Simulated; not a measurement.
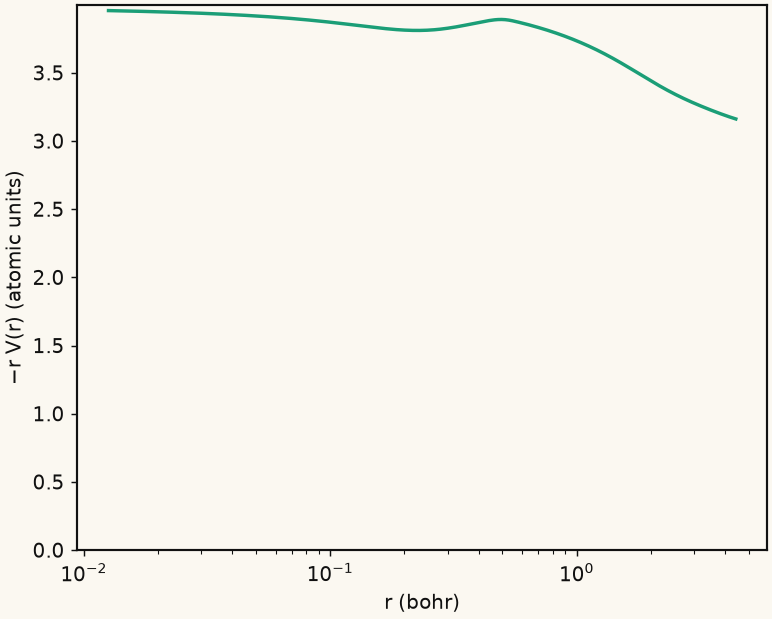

System: the beryllium ion Be³⁺, configuration 2p1 (high spin). All numbers are computed, not measured: scalar-relativistic Kohn-Sham, BLYP, spin-polarised, spherical densities, point nucleus (the in-house radial solver).

The plot shows the screened charge −r V(r) of the Kohn-Sham potential of spin up.

Read the plot.

Close to the nucleus it reaches 3.96, near the nuclear charge 4. It falls through 3.5, midway between the nuclear and the ionic charge, at r = 1.8 bohr, and stands at 3.16 at the end of the plot (r = 4.4 bohr); the net charge is +3. The exact potential would level off one unit above the net charge.

Time and hardware: the run behind this took 0.04 s (wall time) on one thread (processor not recorded).
